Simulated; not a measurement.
# Layer-resolved density of states of La/Fe(110)

The density of states of La/Fe(110), projected onto the atoms of each layer (RPBE, 7 × 7 k-points in the plane). Symbols along the top name the layers, the dashed line is the Fermi level. The brightest or darkest 1 % of values share one colour.

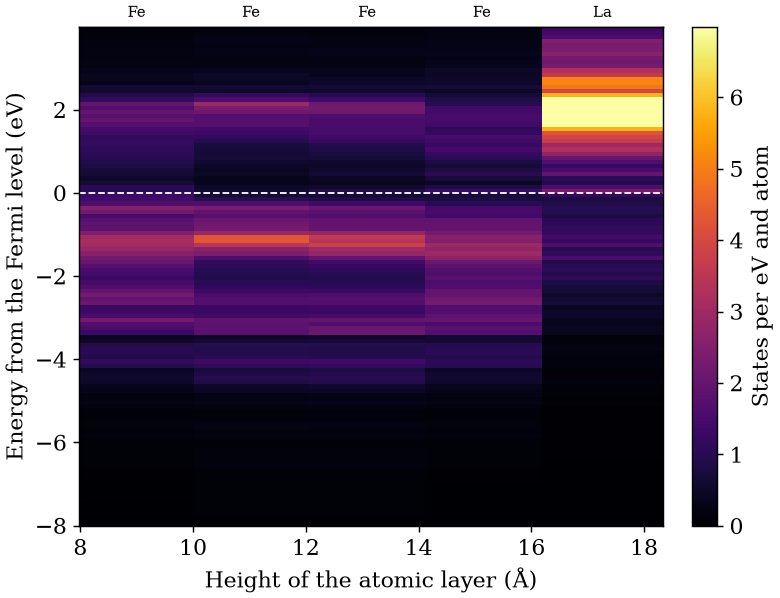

Within 1 eV of the Fermi level several layers, among them the La one at 17.3 Å, have the most states, 1.35 per eV and atom, and the Fe layers at 11.0, 13.1 and 15.1 Å the fewest, 1.15. There is one La atom to 23.3 Å² of surface. La sits on the upper face alone, in hollows; whether it would rather sit elsewhere isn't told here. The lower face is bare.

Unless a measurement is named, the values are calculated.

Run time: 54 min on 4 threads of Arm Neoverse V2, shared host (relaxation of atoms and DOS, RPBE, spin-polarised, LaFe16, 17 atoms, k-mesh 7×7×1, cutoff 420 eV).
